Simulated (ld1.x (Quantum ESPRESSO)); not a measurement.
Cr: pseudopotential generation

System: chromium (Cr, Z = 24), core [Ne] 3s2, reference valence 3p6 3d5 4s0 4p1, valence charge 12.
Method: PAW potential, LDA (PZ), scalar-relativistic, made with ld1.x (Quantum ESPRESSO) 7.5.

**Input**
```
 &input
   title='Cr', zed=24., rel=1, dft='PZ', iswitch=3,
   config='[Ar] 3d5 4s0 4p1',
   nld=3, rlderiv=2.30, eminld=-5.0, emaxld=5.0, deld=0.02
 /
 &inputp
   pseudotype=3, lpaw=.true., tm=.true., lloc=-1, rcloc=1.65,
   nlcc=.true., rcore=0.90,
   which_augfun='BESSEL', rmatch_augfun=1.20,
   file_pseudopw='Cr.UPF', file_wfcaegen='ae.wfc', file_wfcncgen='nc.wfc', file_beta='beta', file_chi='chi', file_wfcusgen='us.wfc'
 /
6
4S  1  0   0.00   0.00  1.85  2.05  0.0
4S  1  0   0.00   1.75  1.85  2.05  0.0
3P  2  1   6.00   0.00  1.35  1.45  0.0
4P  3  1   1.00   0.00  1.35  1.45  0.0
3D  3  2   5.00   0.00  1.95  2.10  0.0
3D  3  2   0.00   2.15  1.95  2.10  0.0
 &test
   configts(1)='3p6 3d5 4s0 4p1'
 /
```

**Input of the test run**
```
 &input
   title='Cr', zed=24., rel=1, dft='PZ', iswitch=2,
   config='[Ar] 3d5 4s0 4p1'
 /
 &test
   file_pseudo='Cr.UPF', nconf=10,
   configts(1)='3p6 3d5 4s0 4p1',
   configts(2)='3p6 3d5 4s1 4p0',
   configts(3)='3p6 3d5 4s0 4p0',
   configts(4)='3p6 3d4 4s0 4p0',
   configts(5)='3p6 3d4 4s2 4p0',
   configts(6)='3p6 3d3 4s0 4p0',
   configts(7)='3p6 3d4 4s1 4p0',
   configts(8)='3p6 3d5 4s0.5 4p0',
   configts(9)='3p6 3d5 4s0 4p1', lsdts(9)=1,
   configts(10)='3p6 3d5 4s1 4p0', lsdts(10)=1
 /
```

Command:
```bash
ld1.x < Cr.in > Cr.out
```

**The program's output**
```
     Program LD1 v.7.5
     --------------------------- All-electron run ----------------------------

     Cr
     scalar relativistic calculation

     atomic number is 24.00
     dft =PZ   lsd =0 sic =0 latt =0  beta=0.20 tr2=1.0E-14
     Exchange-correlation= PZ
                           (   1   1   0   0   0   0   0)
     mesh =1183 r(mesh) =  99.18097 a.u. xmin = -7.00 dx = 0.01250
     1 Ry =  13.60569312 eV, c = 137.03599908

     n l     nl                  e(Ry)          e(Ha)          e(eV)
     1 0     1S 1( 2.00)      -431.2999      -215.6500     -5868.1341
     2 0     2S 1( 2.00)       -49.0062       -24.5031      -666.7628
     2 1     2P 1( 6.00)       -41.2771       -20.6385      -561.6030
     3 0     3S 1( 2.00)        -5.5094        -2.7547       -74.9586
     3 1     3P 1( 6.00)        -3.4368        -1.7184       -46.7602
     3 2     3D 1( 5.00)        -0.3298        -0.1649        -4.4873
     4 0     4S 1( 0.00)        -0.3789        -0.1895        -5.1552
     4 1     4P 1( 1.00)        -0.1357        -0.0679        -1.8467

     final scf error:  3.2E-15 reached in  31 iterations

     Etot =   -2096.719564 Ry,   -1048.359782 Ha,  -28527.322957 eV

     Ekin =    2116.870941 Ry,    1058.435471 Ha,   28801.496405 eV
     Encl =   -5005.725301 Ry,   -2502.862651 Ha,  -68106.362309 eV
     Eh   =     885.091754 Ry,     442.545877 Ha,   12042.286793 eV
     Exc  =     -92.956958 Ry,     -46.478479 Ha,   -1264.743847 eV

     normalization and overlap integrals

     s(1S/1S) =  1.000000  <r> =   0.0637  <r2> =    0.0055  r(max) =   0.0417
     s(2S/2S) =  1.000000  <r> =   0.2939  <r2> =    0.1021  r(max) =   0.2428
     s(2P/2P) =  1.000000  <r> =   0.2602  <r2> =    0.0834  r(max) =   0.1988
     s(3S/3S) =  1.000000  <r> =   0.9042  <r2> =    0.9457  r(max) =   0.7764
     s(3P/3P) =  1.000000  <r> =   0.9678  <r2> =    1.1089  r(max) =   0.7961
     s(3D/3D) =  1.000000  <r> =   1.4674  <r2> =    3.0355  r(max) =   0.8369
     s(4S/4S) =  1.000000  <r> =   3.3052  <r2> =   12.7106  r(max) =   2.6763
     s(4P/4P) =  1.000000  <r> =   4.7797  <r2> =   27.1029  r(max) =   3.7041

     ------------------------ End of All-electron run ------------------------

     --------------------- Generating PAW atomic setup --------------------

      Generating local potential from pseudized AE potential:
      Matching radius rcloc =   1.6500

      Local pseudo, rcloc= 1.644 Estimated cut-off energy=     9.09 Ry

      Computing core charge for nlcc:

       r > 0.90 : true rho core
       r < 0.90 : rho core = a sin(br)/r    a=   4.02  b=   2.62

      Integrated core pseudo-charge :   2.31
      Wfc-us  4S rcutus= 2.058  Estimated cut-off energy=    28.18 Ry
      Wfc-us  4S rcutus= 2.058  Estimated cut-off energy=    12.36 Ry
      Wfc-us  3P rcutus= 1.451  Estimated cut-off energy=    39.38 Ry
      Wfc-us  4P rcutus= 1.451  Estimated cut-off energy=    70.85 Ry
      Wfc-us  3D rcutus= 2.111  Estimated cut-off energy=    26.04 Ry
      Wfc-us  3D rcutus= 2.111  Estimated cut-off energy=    23.33 Ry

     Required augmentation: BESSEL   radius:    1.200000
     Suggested rho cutoff for augmentation:  68.66 Ry

     Estimated PAW energy = -193.403676 Ryd

     The PAW screened D coefficients
     1.56176    -0.70394     0.00000     0.00000     0.00000     0.00000
    -0.70394     0.59001     0.00000     0.00000     0.00000     0.00000
     0.00000     0.00000    -2.65830    -0.39521     0.00000     0.00000
     0.00000     0.00000    -0.39521    -0.14201     0.00000     0.00000
     0.00000     0.00000     0.00000     0.00000    -0.72917     0.05223
     0.00000     0.00000     0.00000     0.00000     0.05223     0.43722

     The PAW descreened D coefficients (US)
    -2.59288     0.67217     0.00000     0.00000     0.00000     0.00000
     0.67217     0.40348     0.00000     0.00000     0.00000     0.00000
     0.00000     0.00000    -0.52266    -0.45173     0.00000     0.00000
     0.00000     0.00000    -0.45173    -0.24477     0.00000     0.00000
     0.00000     0.00000     0.00000     0.00000     4.87264     3.36968
     0.00000     0.00000     0.00000     0.00000     3.36968     1.92828

     ------------------- End of pseudopotential generation -------------------

     --------------------------- All-electron run ----------------------------

     Cr
     scalar relativistic calculation

     atomic number is 24.00
     dft = SLA  PZ   NOGX NOGC   lsd =0 sic =0 latt =0  beta=0.20 tr2=1.0E-14
     Exchange-correlation=  SLA  PZ   NOGX NOGC
                           (   1   1   0   0   0   0   0)
     mesh =1183 r(mesh) =  99.18097 a.u. xmin = -7.00 dx = 0.01250
     1 Ry =  13.60569312 eV, c = 137.03599908

     n l     nl                  e(Ry)          e(Ha)          e(eV)
     1 0     1S 1( 2.00)      -431.2999      -215.6500     -5868.1341
     2 0     2S 1( 2.00)       -49.0062       -24.5031      -666.7628
     2 1     2P 1( 6.00)       -41.2771       -20.6385      -561.6030
     3 0     3S 1( 2.00)        -5.5094        -2.7547       -74.9586
     3 1     3P 1( 6.00)        -3.4368        -1.7184       -46.7602
     3 2     3D 1( 5.00)        -0.3298        -0.1649        -4.4873
     4 0     4S 1( 0.00)        -0.3789        -0.1895        -5.1552
     4 1     4P 1( 1.00)        -0.1357        -0.0679        -1.8467

     final scf error:  3.2E-15 reached in  31 iterations

     Etot =   -2096.719564 Ry,   -1048.359782 Ha,  -28527.322957 eV

     Ekin =    2116.870941 Ry,    1058.435471 Ha,   28801.496405 eV
     Encl =   -5005.725301 Ry,   -2502.862651 Ha,  -68106.362309 eV
     Eh   =     885.091754 Ry,     442.545877 Ha,   12042.286793 eV
     Exc  =     -92.956958 Ry,     -46.478479 Ha,   -1264.743847 eV

     normalization and overlap integrals

     s(1S/1S) =  1.000000  <r> =   0.0637  <r2> =    0.0055  r(max) =   0.0417
     s(2S/2S) =  1.000000  <r> =   0.2939  <r2> =    0.1021  r(max) =   0.2428
     s(2P/2P) =  1.000000  <r> =   0.2602  <r2> =    0.0834  r(max) =   0.1988
     s(3S/3S) =  1.000000  <r> =   0.9042  <r2> =    0.9457  r(max) =   0.7764
     s(3P/3P) =  1.000000  <r> =   0.9678  <r2> =    1.1089  r(max) =   0.7961
     s(3D/3D) =  1.000000  <r> =   1.4674  <r2> =    3.0355  r(max) =   0.8369
     s(4S/4S) =  1.000000  <r> =   3.3052  <r2> =   12.7106  r(max) =   2.6763
     s(4P/4P) =  1.000000  <r> =   4.7797  <r2> =   27.1029  r(max) =   3.7041

     ------------------------ End of All-electron run ------------------------

     Computing logarithmic derivative in   2.28923

       Warning: n=1, l=0 expected 0 nodes, found 1
       Setting wfc to zero for this iteration
       (This warning will only be printed once per wavefunction)

       Zero norm: self consistency problem; state:  3 (l=  0, j=0.0)
     Computing logarithmic derivative in   2.28923
     Computing the partial wave expansion
     R is outside the sphere for l=    0 j= 0.00
     R is outside the sphere for l=    0 j= 0.00
     R is outside the sphere for l=    1 j= 0.00
     R is outside the sphere for l=    1 j= 0.00
     R is outside the sphere for l=    2 j= 0.00
     R is outside the sphere for l=    2 j= 0.00

     ---------------------- Testing the pseudopotential ----------------------

     Cr
     scalar relativistic calculation

     atomic number is 24.00   valence charge is 12.00
     dft = SLA  PZ   NOGX NOGC   lsd =0 sic =0 latt =0  beta=0.20 tr2=1.0E-14
     mesh =1183 r(mesh) =  99.18097 xmin = -7.00 dx = 0.01250

     n l     nl             e AE (Ry)        e PS (Ry)    De AE-PS (Ry)
     2 1     3P   1( 6.00)       -3.43681       -3.43681       -0.00000
     3 2     3D   1( 5.00)       -0.32981       -0.32981        0.00000
     1 0     4S   1( 0.00)       -0.37890       -0.37890        0.00000
     3 1     4P   1( 1.00)       -0.13573       -0.13573       -0.00000

     eps = 1.4E-17  iter =  6

     Etot =   -2096.719564 Ry,   -1048.359782 Ha,  -28527.322957 eV
     Etotps =  -193.403675 Ry,     -96.701837 Ha,   -2631.391050 eV

     Ekin =     157.866362 Ry,      78.933181 Ha,    2147.881274 eV
     Encl =    -360.234580 Ry,    -180.117290 Ha,   -4901.241149 eV
     Ehrt =     101.921513 Ry,      50.960756 Ha,    1386.712826 eV
     Ecxc =     -92.956969 Ry,     -46.478485 Ha,   -1264.744000 eV
     (Ecc =      -2.486458 Ry,      -1.243229 Ha,     -33.829987 eV)

     ---------------------- End of pseudopotential test ----------------------
```

**Output of the test run (extracts)**
```
     ---------------------- Testing the pseudopotential ----------------------

     Cr
     scalar relativistic calculation

     atomic number is 24.00   valence charge is 12.00
     dft =SLA  PZ   NOGX NOGC   lsd =0 sic =0 latt =0  beta=0.20 tr2=1.0E-14
     mesh =1183 r(mesh) =  99.18097 xmin = -7.00 dx = 0.01250

     n l     nl             e AE (Ry)        e PS (Ry)    De AE-PS (Ry)
     2 1     3P   1( 6.00)       -3.43681       -3.43681       -0.00000
     3 2     3D   1( 5.00)       -0.32981       -0.32981        0.00000
     1 0     4S   1( 0.00)       -0.37890       -0.37890        0.00000
     3 1     4P   1( 1.00)       -0.13573       -0.13573       -0.00000

     eps = 1.4E-17  iter =  6

     Etot =   -2096.719564 Ry,   -1048.359782 Ha,  -28527.322957 eV
     Etotps =  -193.403675 Ry,     -96.701837 Ha,   -2631.391050 eV

     Ekin =     157.866362 Ry,      78.933181 Ha,    2147.881274 eV
     Encl =    -360.234580 Ry,    -180.117290 Ha,   -4901.241149 eV
     Ehrt =     101.921513 Ry,      50.960756 Ha,    1386.712826 eV
     Ecxc =     -92.956969 Ry,     -46.478485 Ha,   -1264.744000 eV
     (Ecc =      -2.486458 Ry,      -1.243229 Ha,     -33.829987 eV)

     ---------------------- End of pseudopotential test ----------------------

     ---------------------- Testing the pseudopotential ----------------------

     Cr
     scalar relativistic calculation

     atomic number is 24.00   valence charge is 12.00
     dft =SLA  PZ   NOGX NOGC   lsd =0 sic =0 latt =0  beta=0.20 tr2=1.0E-14
     mesh =1183 r(mesh) =  99.18097 xmin = -7.00 dx = 0.01250

     n l     nl             e AE (Ry)        e PS (Ry)    De AE-PS (Ry)
     2 1     3P   1( 6.00)       -3.33304       -3.85537        0.52233  !
     3 2     3D   1( 5.00)       -0.23010       -0.74680        0.51669  !
     1 0     4S   1( 1.00)       -0.30859       -0.30859        0.00000
     3 1     4P   1( 0.00)       -0.07955       -0.07790       -0.00165

     eps = 9.0E-15  iter = 20

     Etot =   -2096.955018 Ry,   -1048.477509 Ha,  -28530.526465 eV
     Etotps =  -193.422822 Ry,     -96.711411 Ha,   -2631.651559 eV
     dEtot_ae =      -0.235453 Ry
     dEtot_ps =      -0.019147 Ry,   Delta E=      -0.216306 Ry

     Ekin =     157.286330 Ry,      78.643165 Ha,    2139.989535 eV
     Encl =    -355.051168 Ry,    -177.525584 Ha,   -4830.717239 eV
     Ehrt =      97.113798 Ry,      48.556899 Ha,    1321.300534 eV
     Ecxc =     -92.771782 Ry,     -46.385891 Ha,   -1262.224390 eV
     (Ecc =      -2.486458 Ry,      -1.243229 Ha,     -33.829987 eV)

     ---------------------- End of pseudopotential test ----------------------

     ---------------------- Testing the pseudopotential ----------------------

     Cr
     scalar relativistic calculation

     atomic number is 24.00   valence charge is 12.00
     dft =SLA  PZ   NOGX NOGC   lsd =0 sic =0 latt =0  beta=0.20 tr2=1.0E-14
     mesh =1183 r(mesh) =  99.18097 xmin = -7.00 dx = 0.01250

     n l     nl             e AE (Ry)        e PS (Ry)    De AE-PS (Ry)
     2 1     3P   1( 6.00)       -3.85563       -3.85537       -0.00026
     3 2     3D   1( 5.00)       -0.74693       -0.74680       -0.00013
     1 0     4S   1( 0.00)       -0.74880       -0.74880        0.00000
     3 1     4P   1( 0.00)       -0.44851       -0.44865        0.00015

     eps = 8.6E-15  iter = 10

     Etot =   -2096.430209 Ry,   -1048.215105 Ha,  -28523.386080 eV
     Etotps =  -193.114239 Ry,     -96.557119 Ha,   -2627.453068 eV
     dEtot_ae =       0.289355 Ry
     dEtot_ps =       0.289436 Ry,   Delta E=      -0.000081 Ry

     Ekin =     157.594911 Ry,      78.797455 Ha,    2144.187990 eV
     Encl =    -355.051166 Ry,    -177.525583 Ha,   -4830.717209 eV
     Ehrt =      97.113799 Ry,      48.556899 Ha,    1321.300541 eV
     Ecxc =     -92.771782 Ry,     -46.385891 Ha,   -1262.224390 eV
     (Ecc =      -2.486458 Ry,      -1.243229 Ha,     -33.829987 eV)

     ---------------------- End of pseudopotential test ----------------------

     ---------------------- Testing the pseudopotential ----------------------

     Cr
     scalar relativistic calculation

     atomic number is 24.00   valence charge is 12.00
     dft =SLA  PZ   NOGX NOGC   lsd =0 sic =0 latt =0  beta=0.20 tr2=1.0E-14
     mesh =1183 r(mesh) =  99.18097 xmin = -7.00 dx = 0.01250

     n l     nl             e AE (Ry)        e PS (Ry)    De AE-PS (Ry)
     2 1     3P   1( 6.00)       -4.88315       -4.88655        0.00341
     3 2     3D   1( 4.00)       -1.70088       -1.70298        0.00210
     1 0     4S   1( 0.00)       -1.37919       -1.37919        0.00000
     3 1     4P   1( 0.00)       -0.98866       -0.98855       -0.00011

     eps = 3.0E-16  iter =  9

     Etot =   -2095.229013 Ry,   -1047.614506 Ha,  -28507.042973 eV
     Etotps =  -191.912601 Ry,     -95.956301 Ha,   -2611.103961 eV
     dEtot_ae =       1.490551 Ry
     dEtot_ps =       1.491073 Ry,   Delta E=      -0.000522 Ry

     Ekin =     156.265677 Ry,      78.132839 Ha,    2126.102849 eV
     Encl =    -342.655789 Ry,    -171.327894 Ha,   -4662.069507 eV
     Ehrt =      86.416480 Ry,      43.208240 Ha,    1175.756112 eV
     Ecxc =     -91.938970 Ry,     -45.969485 Ha,   -1250.893416 eV
     (Ecc =      -2.486458 Ry,      -1.243229 Ha,     -33.829987 eV)

     ---------------------- End of pseudopotential test ----------------------
```

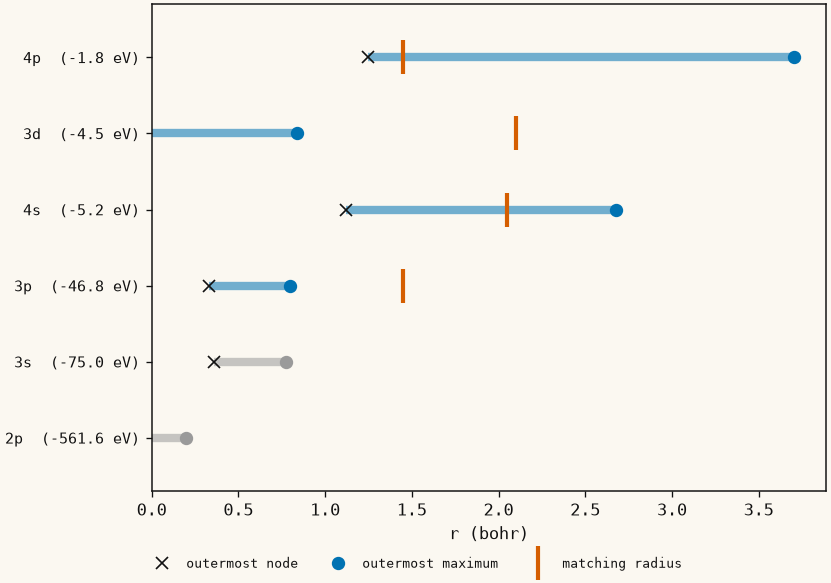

**Figure 1.** Outer shells of the all-electron reference atom: each bar runs from the outermost node (or the nucleus) to the outermost maximum of u(r); the tick is the radius chosen for the pseudo-wave. Shells without a tick have no pseudo-wave of their own. Levels, nodes and maxima are from ld1.x, scalar-relativistic.

- Radii against the shells: 3p: 1.45 bohr, outside the maximum; 4s: 2.05 bohr, between node and maximum; 3d: 2.10 bohr, outside the maximum; 4p: 1.45 bohr, between node and maximum. The s channel couldn't be tested for ghost states or cutoffs, since the overlap operator isn't positive definite there.

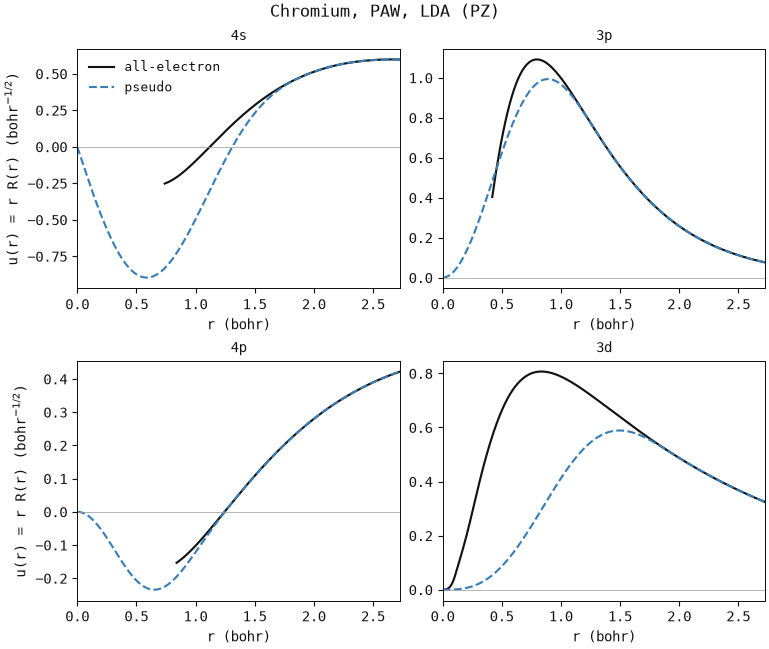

**Figure 2.** Pseudo-waves (dashed) against the all-electron radial functions (solid). The innermost oscillations of some all-electron curves aren't drawn. Reference configuration 3p6 3d5 4s0 4p1.

- Matching radii: 4s at 2.05 bohr; 3p at 1.45 bohr; 4p at 1.45 bohr; 3d at 2.10 bohr. The curves merge smoothly, so the plot gives these only roughly.
- Nodes of the pseudo-waves: 4s has a node at about 1.3 bohr; 3p has no node; 4p has a node at about 1.2 bohr; 3d has no node. A node in 4p is allowed, since a lower shell of the same l is also in the valence. The node in 4s is a flaw: the lowest valence state of a channel should be nodeless. The potential isn't sound: its overlap operator has a negative eigenvalue, -1.

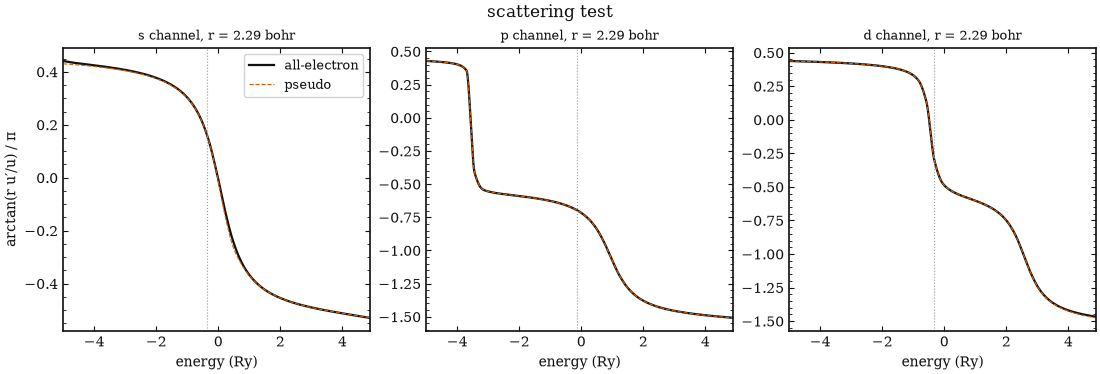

**Figure 3.** Unwrapped phase arctan(r u′/u) in units of π against energy, all-electron (solid) and pseudo (dashed); the pseudo phase is matched to the all-electron one at the reference energy. Here u = r R(r). A near-vertical step is a level narrower than the spacing of the points behind the curves. The dotted line marks the reference energy of the channel.

- Range over which the phases agree within 0.05 rad: s: up to about 0.2 Ry; p: over the whole range drawn; d: over the whole range drawn.
- First channel to depart above its reference energy: the s channel: its phase error passes 0.05 rad 0.5 Ry above its reference energy, while p stays within 0.05 rad to the top of the range.

**Summary**

- outcome: generated, but the overlap operator is not positive, so unusable; ld1.x warns of wrong node counts
- configuration tests: test run stopped at test 4 of 9 (negative rho), 1 before it not solved
- lowest eigenvalue of the overlap operator S in a Bessel basis (separate test): -1 (s channel); it is negative, so in a basis up to 400 Ry S is not positive definite
- largest excitation error among the tests solved: -7.1 meV (all-electron minus pseudo) for 3p6 3d4 4s0 4p0
- range over which the phases arctan(r u′/u) at the test radius agree within 0.05 rad (a looser test near the poles than one of phase shifts): s: up to about 0.2 Ry; p: over the whole range computed; d: over the whole range computed
- hardware: 1 CPU thread, shared host
- wall time: 2.1 s

**Notes**

The s channel couldn't be tested for ghost states or cutoffs, since the overlap operator isn't positive definite there. ld1.x warns that it found 1 node in place of 0 for 4s. It picks states by counting nodes, so it can end on another state than the one meant. The reference test prints no difference at all for 4s, which can mean that ld1.x kept the all-electron value without solving for the state.
